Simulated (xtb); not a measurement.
# Run report: C$_{4}$H$_{4}$CuS$_{4}$, single-point calculation

System: C$_{4}$H$_{4}$CuS$_{4}$ (Cu(edt)2), multiplicity 2.
Method: GFN1-xTB (xtb 6.7.1 later snapshot).

The geometry comes from this level: GFN2-xTB.

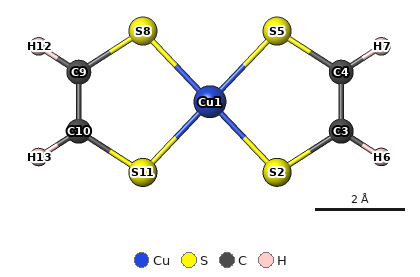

**Figure 1.** The input geometry (ball-and-stick view, seen on its broad side; atoms are numbered from 1 in the order of the input). Sticks mark near contacts. Bond lengths as drawn: Cu–S 2.21 Å, C–C 1.34 Å, C–H 1.08 Å and C–S 1.72 Å.

**Input (input.xyz)**
```
13

Cu    -0.00090000    -0.00057000    -0.00595000
S      2.20572000    -0.06054000     0.00564000
C      2.56840000     1.62487000    -0.00044000
C      1.61974000     2.57185000    -0.01080000
S     -0.06508000     2.20599000    -0.02090000
H      3.62297000     1.85215000     0.00546000
H      1.84506000     3.62702000    -0.01263000
S     -2.20613000     0.06093000    -0.00452000
C     -2.56801000    -1.62458000     0.00696000
C     -1.61941000    -2.57170000     0.01059000
S      0.06548000    -2.20675000     0.00131000
H     -3.62284000    -1.85186000     0.00914000
H     -1.84500000    -3.62680000     0.01615000
```

**File .CHRG**
```
0
```

**File .UHF**
```
1
```

**File input.inp**
```
$scc
   guess=gasteiger
$end
```

Machine: 1 thread of Arm Neoverse V1, 24 GiB of memory available, shared host.

Command:
```bash
xtb input.xyz --gfn 1 --sp -I input.inp > run.log 2> xtb.err
```

**What the program printed**
```
* xtb version 6.7.1
   ID    Z sym.   atoms
    1   29 Cu     1
    2   16 S      2, 5, 8, 11
    3    6 C      3, 4, 9, 10
    4    1 H      6, 7, 12, 13

           -------------------------------------------------
          |                Calculation Setup                |
           -------------------------------------------------

          program call               : xtb input.xyz --gfn 1 --sp -I input.inp
          coordinate file            : input.xyz
          omp threads                :                     1

using D3 CN
 sum q : -0.2220446D-15
 point charge moment (au)
     X       Y       Z
   0.0004   0.0001  -0.0001  total (Debye):    0.001

           -------------------------------------------------
          |                 G F N 1 - x T B                 |
           -------------------------------------------------

      * Hamiltonian:
        H0-scaling (s, p, d)           1.850000    2.250000    2.000000
        zeta-weighting                 0.000000
      * Dispersion:
        s8                             2.400000
        a1                             0.630000
        a2                             5.000000
        s9                             0.000000
      * Repulsion:
        kExp                           1.500000
        rExp                           1.000000
      * Coulomb:
        alpha                          2.000000
        third order                    atomic
        anisotropic                    false
      * Halogen bond correction:
        rad-scale                      1.300000
        damping                        0.440000

          ...................................................
          :                      SETUP                      :
          :.................................................:
          :  # basis functions                  74          :
          :  # atomic orbitals                  69          :
          :  # shells                           31          :
          :  # electrons                        55          :
          :  # halogen bonds                     0          :
          :  max. iterations                   250          :
          :  Hamiltonian                  GFN1-xTB          :
          :  restarted?                      false          :
          :  GBSA solvation                  false          :
          :  PC potential                    false          :
          :  electronic temp.          300.0000000     K    :
          :  accuracy                    1.0000000          :
          :  -> integral cutoff          0.2500000E+02      :
          :  -> integral neglect         0.1000000E-07      :
          :  -> SCF convergence          0.1000000E-05 Eh   :
          :  -> wf. convergence          0.2000000E-04 e    :
          :  Broyden damping             0.4000000          :
          :  net charge                          0          :
          :  unpaired electrons                  1          :
          ...................................................

 iter      E             dE          RMSdq      gap      omega  full diag
   1    -30.0993951 -0.300994E+02  0.888E+00    1.00       0.0  T
   2    -30.1109407 -0.115456E-01  0.549E+00    0.96       1.0  T
   3    -30.1012081  0.973262E-02  0.950E-01    0.87       1.0  T
   4    -30.1128552 -0.116471E-01  0.127E-01    0.95       1.0  T
   5    -30.1126784  0.176703E-03  0.121E-01    0.94       1.0  T
   6    -30.1131022 -0.423789E-03  0.240E-02    0.94       1.2  T
   7    -30.1131112 -0.894573E-05  0.888E-03    0.94       3.1  T
   8    -30.1131131 -0.189648E-05  0.102E-03    0.94      27.2  T
   9    -30.1131131 -0.613201E-08  0.526E-04    0.94      52.8  T
  10    -30.1131131 -0.294701E-08  0.189E-04    0.94     146.8  T
  11    -30.1131131 -0.413877E-09  0.332E-05    0.94     834.2  T

   *** convergence criteria satisfied after 11 iterations ***

         #    Occupation            Energy/Eh            Energy/eV
      -------------------------------------------------------------
         1        2.0000           -0.8683210             -23.6282
       ...           ...                  ...                  ...
        22        2.0000           -0.4236758             -11.5288
        23        2.0000           -0.4233997             -11.5213
        24        2.0000           -0.4208698             -11.4524
        25        2.0000           -0.4203350             -11.4379
        26        2.0000           -0.4135443             -11.2531
        27        2.0000           -0.3989751             -10.8567
        28        1.0000           -0.3665554              -9.9745 (HOMO)
        29                         -0.3320316              -9.0350 (LUMO)
        30                         -0.2413733              -6.5681
        31                         -0.2387292              -6.4962
        32                         -0.1749546              -4.7608
        33                         -0.1591956              -4.3319
       ...                                ...                  ...
        69                          1.0577012              28.7815
      -------------------------------------------------------------
                  HL-Gap            0.0345238 Eh            0.9394 eV
             Fermi-level           -0.3660294 Eh           -9.9602 eV

 SCC (total)                   0 d,  0 h,  0 min,  0.022 sec
 SCC setup                      ...        0 min,  0.000 sec (  0.461%)
 Dispersion                     ...        0 min,  0.000 sec (  0.253%)
 classical contributions        ...        0 min,  0.000 sec (  0.051%)
 integral evaluation            ...        0 min,  0.005 sec ( 21.758%)
 iterations                     ...        0 min,  0.008 sec ( 37.848%)
 molecular gradient             ...        0 min,  0.008 sec ( 38.063%)
 printout                       ...        0 min,  0.000 sec (  1.487%)

         :::::::::::::::::::::::::::::::::::::::::::::::::::::
         ::                     SUMMARY                     ::
         :::::::::::::::::::::::::::::::::::::::::::::::::::::
         :: total energy             -29.891447674265 Eh    ::
         :: gradient norm              0.026512307107 Eh/a0 ::
         :: HOMO-LUMO gap              0.939440108160 eV    ::
         ::.................................................::
         :: SCC energy               -30.113113088611 Eh    ::
         :: -> electrostatic           0.013561961897 Eh    ::
         :: repulsion energy           0.231416204676 Eh    ::
         :: dispersion energy         -0.009750790331 Eh    ::
         :: halogen bond corr.         0.000000000000 Eh    ::
         :: add. restraining           0.000000000000 Eh    ::
         :: total charge               0.000000000000 e     ::
         :::::::::::::::::::::::::::::::::::::::::::::::::::::

           -------------------------------------------------
          |                Property Printout                |
           -------------------------------------------------

    * Orbital Energies and Occupations

         #    Occupation            Energy/Eh            Energy/eV
      -------------------------------------------------------------
         1        2.0000           -0.8683210             -23.6282
       ...           ...                  ...                  ...
        16        2.0000           -0.4695431             -12.7769
        17        2.0000           -0.4591099             -12.4930
        18        2.0000           -0.4515353             -12.2869
        19        2.0000           -0.4447637             -12.1026
        20        2.0000           -0.4275120             -11.6332
        21        2.0000           -0.4273650             -11.6292
        22        2.0000           -0.4236758             -11.5288
        23        2.0000           -0.4233997             -11.5213
        24        2.0000           -0.4208698             -11.4524
        25        2.0000           -0.4203350             -11.4379
        26        2.0000           -0.4135443             -11.2531
        27        2.0000           -0.3989751             -10.8567
        28        1.0000           -0.3665554              -9.9745 (HOMO)
        29                         -0.3320316              -9.0350 (LUMO)
        30                         -0.2413733              -6.5681
        31                         -0.2387292              -6.4962
        32                         -0.1749546              -4.7608
        33                         -0.1591956              -4.3319
        34                         -0.1433259              -3.9001
        35                         -0.1290677              -3.5121
        36                         -0.0981093              -2.6697
        37                         -0.0962984              -2.6204
        38                         -0.0957498              -2.6055
        39                         -0.0807112              -2.1963
       ...                                ...                  ...
        69                          1.0577012              28.7815
      -------------------------------------------------------------
                  HL-Gap            0.0345238 Eh            0.9394 eV
             Fermi-level           -0.3660294 Eh           -9.9602 eV

  Mulliken/CM5 charges         n(s)   n(p)   n(d)
     1      0.37965  0.64990   0.491  0.911  9.218
     2     -0.14108 -0.22588   1.909  4.229  0.003
     3      0.00784 -0.03280   1.060  2.932  0.000
     4      0.00782 -0.03281   1.060  2.932  0.000
     5     -0.14107 -0.22584   1.909  4.229  0.003
     6      0.03838  0.09633   0.962  0.000  0.000
     7      0.03837  0.09630   0.962  0.000  0.000
     8     -0.14107 -0.22609   1.909  4.229  0.003
     9      0.00777 -0.03286   1.060  2.932  0.000
    10      0.00779 -0.03286   1.060  2.932  0.000
    11     -0.14110 -0.22594   1.909  4.229  0.003
    12      0.03833  0.09626   0.962  0.000  0.000
    13      0.03836  0.09629   0.962  0.000  0.000

Wiberg/Mayer (AO) data.
largest (>0.10) Wiberg bond orders for each atom

 ---------------------------------------------------------------------------
     #   Z sym  total        # sym  WBO       # sym  WBO       # sym  WBO
 ---------------------------------------------------------------------------
     1  29      3.301 --     8      0.796    11      0.795     5      0.795
                             2      0.795
     2  16      2.431 --     3      1.175     1      0.795     8      0.143
     3   6      3.954 --     4      1.675     2      1.175     6      0.965
     4   6      3.954 --     3      1.675     5      1.175     7      0.965
     5  16      2.431 --     4      1.175     1      0.795    11      0.143
     6   1      1.005 --     3      0.965
     7   1      1.005 --     4      0.965
     8  16      2.431 --     9      1.175     1      0.796     2      0.143
     9   6      3.954 --    10      1.675     8      1.175    12      0.965
    10   6      3.954 --     9      1.675    11      1.175    13      0.965
    11  16      2.431 --    10      1.175     1      0.795     5      0.143
    12   1      1.005 --     9      0.965
    13   1      1.005 --    10      0.965
 ---------------------------------------------------------------------------

Topologies differ in total number of bonds
Writing topology from bond orders to xtbtopo.mol

 dipole moment from electron density (au)
     X       Y       Z
  -0.0002   0.0003   0.0035  total (Debye):    0.009

           -------------------------------------------------
          | TOTAL ENERGY              -29.891447674265 Eh   |
          | GRADIENT NORM               0.026512307107 Eh/α |
          | HOMO-LUMO GAP               0.939440108160 eV   |
           -------------------------------------------------

------------------------------------------------------------------------
------------------------------------------------------------------------
 total:
 *  cpu-time:     0 d,  0 h,  0 min,  0.031 sec
 * ratio c/w:     1.000 speedup
 SCF:
 *  cpu-time:     0 d,  0 h,  0 min,  0.022 sec
 * ratio c/w:     1.000 speedup
```

**Standard error**
```
normal termination of xtb
```

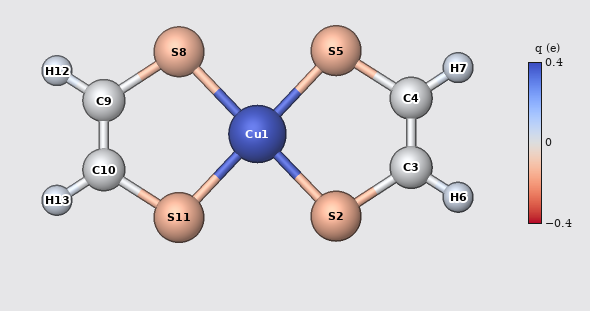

**Figure 2.** Mulliken charges, as the colour of each atom (ball-and-stick view, seen on its broad side; atoms are numbered from 1 in the order of the input). By element: Cu +0.38, S −0.14, C +0.01 and H +0.04 e.

**Results in brief**

| quantity | value |
| --- | --- |
| outcome | converged |
| electrons treated | 55 |
| total energy | −29.891448 hartree |
| dispersion energy | −0.009751 hartree |
| basis functions | 74 |
| dipole moment | 0.01 D |
| peak memory | 0.074 GiB |

Settings chosen away from the usual ones: method = gfn1-xtb; task = energy; x = {"guess": "gasteiger"}. The record of the run, not the program, notes: no spin polarisation: high-spin states lie too high.
